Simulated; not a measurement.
**Yb: a changed input and its effect**

System: Yb (Fm-3m, 1 atom in the cell).
Method of the first run: DFT, r2SCAN, plane waves (500 eV) with PAW, scalar-relativistic, spin-polarised.

Text and figures count atoms from 1; the logs count them from 0 in places.

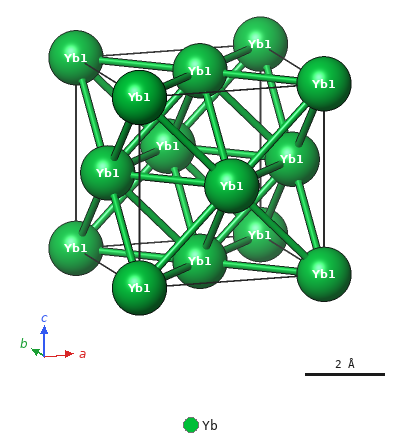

Fig. 1: The input geometry (ball-and-stick view of the cell 4 times as large as that of the calculation, set on its symmetry axes, seen slightly off an axis; atoms are numbered from 1 in the order of the input). Near neighbours in the crystal (not all of them lie inside the picture): Yb has 12 Yb at 3.52 Å.

**Input file, the first run**
```yaml
crystal:
  lattice:
    - [0.0, 2.4922780833, 2.4922780833]
    - [2.4922780833, 0.0, 2.4922780833]
    - [2.4922780833, 2.4922780833, 0.0]
  atoms:
    - { symbol: Yb, position: [0.0, 0.0, 0.0], spin: 1.0 }
hamiltonian:
  xc: r2scan
  pseudopotentials:
    kind: paw
    paw:
      Yb: "pseudopotentials/Yb.paw"
basis:
  ecutwfc: 500
  fft_grid_basis: typed
kpoints:
  mp_grid: { grid: [17, 17, 17], shift: [0, 0, 0] }
magnetization:
  spin_polarized: true
scf:
  occupations: { method: fermi_dirac, width: 0.05 }
output:
  stress: true
```

Hardware: 4 threads of an x86-64 CPU, shared host.

**Output, shortened to warnings, some set-up lines, iterations and results (the first run)**
```
Warning: where an SCF of this run starts from atoms to list the orders of its open shells, Yb (site 0, from 0) starts with 0.44 μB on its 4f shell and 0.44 μB on its 5d shell, in the place of the 1.00 μB that the deck gives it: its open shells can hold no more by Hund's first rule. To start from spheres of the given moment, type scf.initial_density.shell_occupations: []
WARN: the starting moments were not kept: the SCF closed with an absolute magnetisation of 1.2e-5 μB, where they sum to 1 μB in size (1 site). That is at most 0.1 of that sum. Measured as dr2_m measures the in/out step, that magnetisation stands 2.2e-11 eV from none, at or under the dr2_threshold of 1.0e-7 eV: it is no larger than a step whose dr2_m would equal this threshold. The system may hold …
Basis set: ecut = 500 eV, 749 PW (Γ), exchange–correlation on 108×108×108 points (64 copies of the dense FFT grid, shifted against one another)
Symmetry: 48 space group operations
k-points: 165 of 4913
Initial density: superposition of atomic densities (chi_scale 0.1, normalization cell)
[...]
SCF iter   1: F=—  HF=-13805.676501 eV  |F-HF|=—  |Δ(HF+E_count)|=         —  Δρ=3.40e-2 (↑3.40e-2 ↓3.03e-2)  dr2=3.39e-2  dr2_τ=2.19e-3  dr2_m=2.84e-1  M=0.284 μB ∫|m|=0.284 …
SCF iter   2: F=—  HF=-13805.738424 eV  |F-HF|=—  |Δ(HF+E_count)|=   6.19e-2  Δρ=2.42e-2 (↑2.42e-2 ↓1.78e-2)  dr2=3.52e-2  dr2_τ=1.10e-3  dr2_m=1.19e-1  M=0.228 μB ∫|m|=0.228 …
SCF iter   3: F=—  HF=-13805.754202 eV  |F-HF|=—  |Δ(HF+E_count)|=   1.58e-2  Δρ=4.89e-3 (↑2.88e-3 ↓4.89e-3)  dr2=1.29e-2  dr2_τ=1.15e-4  dr2_m=1.59e-3  M=0.076 μB ∫|m|=0.082 …
SCF iter   4: F=—  HF=-13805.768683 eV  |F-HF|=—  |Δ(HF+E_count)|=   1.45e-2  Δρ=2.68e-3 (↑2.21e-3 ↓2.68e-3)  dr2=7.66e-3  dr2_τ=3.71e-5  dr2_m=7.21e-5  M=0.041 μB ∫|m|=0.062 …
SCF iter   5: F=—  HF=-13805.791933 eV  |F-HF|=—  |Δ(HF+E_count)|=   2.32e-2  Δρ=2.87e-3 (↑2.87e-3 ↓1.72e-3)  dr2=4.68e-3  dr2_τ=1.22e-5  dr2_m=1.35e-4  M=-0.010 μB …
[... 17 lines ...]
SCF iter  23: F=-13805.801915 eV  HF=-13805.801915 eV  |F-HF|=2.78e-8  |Δ(HF+E_count)|=   1.70e-8  Δρ=6.95e-6 (↑6.95e-6 ↓3.62e-6)  dr2=2.76e-8  dr2_τ=1.10e-11  dr2_m=8.06e-10 …
SCF iter  24: F=-13805.801915 eV  HF=-13805.801915 eV  |F-HF|=3.22e-8  |Δ(HF+E_count)|=   4.57e-9  Δρ=6.55e-6 (↑6.55e-6 ↓4.09e-6)  dr2=2.79e-8  dr2_τ=8.75e-12  dr2_m=4.39e-10 …
SCF iter  25: F=-13805.801915 eV  HF=-13805.801915 eV  |F-HF|=2.18e-8  |Δ(HF+E_count)|=  1.56e-10  Δρ=4.50e-6 (↑4.50e-6 ↓3.94e-6)  dr2=1.79e-8  dr2_τ=5.26e-12  dr2_m=3.03e-11 …
SCF iter  26: F=-13805.801915 eV  HF=-13805.801915 eV  |F-HF|=1.32e-8  |Δ(HF+E_count)|=   1.26e-9  Δρ=3.33e-6 (↑3.02e-6 ↓3.33e-6)  dr2=1.02e-8  dr2_τ=3.61e-12  dr2_m=1.30e-11 …
SCF 1 converged in 26 iterations: F = -13805.801915 eV  dr2 = 1.02e-8
WARN: the starting moments were not kept: the SCF closed with an absolute magnetisation of 1.2e-5 μB, where they sum to 1 μB in size (1 site). That is at most 0.1 of that sum. Measured as dr2_m measures the in/out step, that magnetisation stands 2.2e-11 eV from none, at or under the dr2_threshold …
this state was not tested for a lower state beside it, because the mixer in use, unlike msr1, does not test its closes by its own steps (another_mixer; see scf.mixing.algorithm and scf.lower_state_search)
SCF converged after 26 iterations
Magnetization: 0.0000 μB (12.0000 up, 12.0000 down)
Absolute magnetization: 0.0000 μB (∫|ρ↑−ρ↓|, with the PAW one-centre terms)
Spin contamination: 0.0000 ħ² per cell (⟨S²⟩ above its minimum at these occupations)
Per-site moments (μB) at R_I (Å): [(-2.6746480484498825e-6, 1.453903054975834)]
Free energy (F): -13805.801915 eV
Harris-Foulkes:  -13805.801915 eV  (|F-HF|=1.32e-8)
Internal energy: -13805.792192 eV  (E = F + TS)
E sigma→0 (E₀):  -13805.797053 eV
Entropy (-TS):   -0.009723 eV (-9.723 meV/atom)
Fermi energy:    12.575775 eV
--- Per-component energies (eV) ---
  E_band       = 36.360761
  E_kinetic    = 358.059104
  E_local      = -5967.220808  (includes V_loc(G=0)·N_el)
  E_nonlocal   = 541.330117
  E_hartree    = 2598.710452
[...]
```

The input of the second run differs as follows (lines with − go, lines with + come):
```diff
-    - [0.0, 2.4922780833, 2.4922780833]
-    - [2.4922780833, 0.0, 2.4922780833]
-    - [2.4922780833, 2.4922780833, 0.0]
+    - [0.0, 2.7008986134, 2.7008986134]
+    - [2.7008986134, 0.0, 2.7008986134]
+    - [2.7008986134, 2.7008986134, 0.0]
```

Predict how the results change.

With the same functional and potentials, the second run lies 10.9 meV per atom lower. The pressure goes from 3.15 to −1.88 GPa. The volume per atom goes from 30.96 to 39.41 Å³. The SCF takes 25 iterations against 26. The plane waves at Γ go from 749 to 965.

**Output, shortened to warnings, some set-up lines, iterations and results (the second run)**
```
Warning: where an SCF of this run starts from atoms to list the orders of its open shells, Yb (site 0, from 0) starts with 0.44 μB on its 4f shell and 0.44 μB on its 5d shell, in the place of the 1.00 μB that the deck gives it: its open shells can hold no more by Hund's first rule. To start from spheres of the given moment, type scf.initial_density.shell_occupations: []
WARN: the starting moments were not kept: the SCF closed with an absolute magnetisation of 7.1e-5 μB, where they sum to 1 μB in size (1 site). That is at most 0.1 of that sum. Measured as dr2_m measures the in/out step, that magnetisation stands 3.7e-9 eV from none, at or under the dr2_threshold of 1.0e-7 eV: it is no larger than a step whose dr2_m would equal this threshold. The system may hold …
Basis set: ecut = 500 eV, 965 PW (Γ), exchange–correlation on 120×120×120 points (64 copies of the dense FFT grid, shifted against one another)
Symmetry: 48 space group operations
k-points: 165 of 4913
Initial density: superposition of atomic densities (chi_scale 0.1, normalization cell)
[...]
SCF iter   1: F=—  HF=-13805.610510 eV  |F-HF|=—  |Δ(HF+E_count)|=         —  Δρ=2.53e-2 (↑1.97e-2 ↓2.53e-2)  dr2=6.55e-2  dr2_τ=1.57e-3  dr2_m=1.67e-1  M=0.368 μB ∫|m|=0.368 …
SCF iter   2: F=—  HF=-13805.676948 eV  |F-HF|=—  |Δ(HF+E_count)|=   6.64e-2  Δρ=1.28e-2 (↑1.28e-2 ↓1.03e-2)  dr2=4.08e-2  dr2_τ=1.25e-3  dr2_m=4.06e-2  M=0.342 μB ∫|m|=0.342 …
SCF iter   3: F=—  HF=-13805.705682 eV  |F-HF|=—  |Δ(HF+E_count)|=   2.87e-2  Δρ=5.53e-3 (↑3.96e-3 ↓5.53e-3)  dr2=2.54e-2  dr2_τ=1.14e-4  dr2_m=2.54e-3  M=0.253 μB ∫|m|=0.253 …
SCF iter   4: F=—  HF=-13805.737463 eV  |F-HF|=—  |Δ(HF+E_count)|=   3.18e-2  Δρ=3.86e-3 (↑2.63e-3 ↓3.86e-3)  dr2=1.47e-2  dr2_τ=9.26e-5  dr2_m=5.08e-4  M=0.204 μB ∫|m|=0.211 …
SCF iter   5: F=—  HF=-13805.789248 eV  |F-HF|=—  |Δ(HF+E_count)|=   5.18e-2  Δρ=3.63e-3 (↑2.55e-3 ↓3.63e-3)  dr2=1.21e-2  dr2_τ=2.27e-5  dr2_m=1.27e-4  M=0.110 μB ∫|m|=0.186 …
[... 16 lines ...]
SCF iter  22: F=-13805.812853 eV  HF=-13805.812853 eV  |F-HF|=2.39e-8  |Δ(HF+E_count)|=   1.46e-8  Δρ=6.63e-6 (↑3.34e-6 ↓6.63e-6)  dr2=3.30e-8  dr2_τ=1.55e-11  dr2_m=1.04e-9  …
SCF iter  23: F=-13805.812853 eV  HF=-13805.812853 eV  |F-HF|=3.42e-9  |Δ(HF+E_count)|=   1.38e-8  Δρ=8.86e-7 (↑8.86e-7 ↓5.27e-7)  dr2=9.69e-11  dr2_τ=4.07e-12  …
SCF iter  24: F=-13805.812853 eV  HF=-13805.812853 eV  |F-HF|=3.40e-9  |Δ(HF+E_count)|=   2.65e-9  Δρ=2.25e-6 (↑1.32e-6 ↓2.25e-6)  dr2=4.25e-9  dr2_τ=3.16e-12  dr2_m=1.07e-10 …
SCF iter  25: F=-13805.812853 eV  HF=-13805.812853 eV  |F-HF|=6.89e-9  |Δ(HF+E_count)|=   2.60e-9  Δρ=2.25e-6 (↑1.80e-6 ↓2.25e-6)  dr2=5.75e-9  dr2_τ=1.83e-12  dr2_m=2.25e-11 …
SCF 1 converged in 25 iterations: F = -13805.812853 eV  dr2 = 5.75e-9
WARN: the starting moments were not kept: the SCF closed with an absolute magnetisation of 7.1e-5 μB, where they sum to 1 μB in size (1 site). That is at most 0.1 of that sum. Measured as dr2_m measures the in/out step, that magnetisation stands 3.7e-9 eV from none, at or under the dr2_threshold of …
this state was not tested for a lower state beside it, because the mixer in use, unlike msr1, does not test its closes by its own steps (another_mixer; see scf.mixing.algorithm and scf.lower_state_search)
SCF converged after 25 iterations
Magnetization: 0.0000 μB (12.0000 up, 12.0000 down)
Absolute magnetization: 0.0001 μB (∫|ρ↑−ρ↓|, with the PAW one-centre terms)
Spin contamination: 0.0000 ħ² per cell (⟨S²⟩ above its minimum at these occupations)
Per-site moments (μB) at R_I (Å): [(3.0185462262588027e-5, 1.5756045729867991)]
Free energy (F): -13805.812853 eV
Harris-Foulkes:  -13805.812853 eV  (|F-HF|=6.89e-9)
Internal energy: -13805.797239 eV  (E = F + TS)
E sigma→0 (E₀):  -13805.805046 eV
Entropy (-TS):   -0.015615 eV (-15.615 meV/atom)
Fermi energy:    9.499930 eV
--- Per-component energies (eV) ---
  E_band       = -37.572846
  E_kinetic    = 351.963188
  E_local      = -6483.385997  (includes V_loc(G=0)·N_el)
  E_nonlocal   = 548.267808
  E_hartree    = 2820.262072
[...]
```

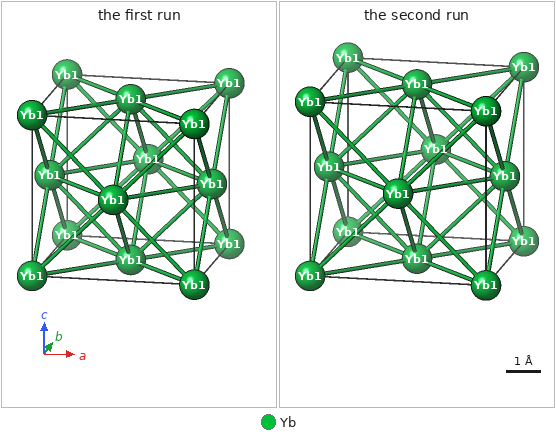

Fig. 2: The two input geometries at one scale (ball-and-stick view of the cell 4 times as large as that of the calculation, set on its symmetry axes, seen slightly off an axis). The atoms keep their places relative to the cell (all moves are under 0.005 Å). The drawn cell changes as follows: a = b = c 4.985 → 5.402 Å (+8.4 %); the volume changes by +27.3 %. Among the contacts that change: Yb1–Yb1 3.525 → 3.820 Å.

**The two runs side by side**

```tsv
quantity	the first run	the second run
outcome	converged	converged
free energy per atom (eV)	−13805.8019	−13805.8129
energy per atom, smearing taken to zero (eV)	−13805.7971	−13805.8050
net moment of the cell (μB)	0.00	0.00
absolute moment of the cell (μB)	0.00	0.00
pressure (GPa)	3.15	−1.88
volume per atom (Å³)	30.96	39.41
SCF iterations	26	25
irreducible k-points	165	165
plane waves at Γ	749	965
wall time (shared host)	12 s	14 s
```

For both runs: Warnings: starting moments were lost or changed; no lower state was ruled out.
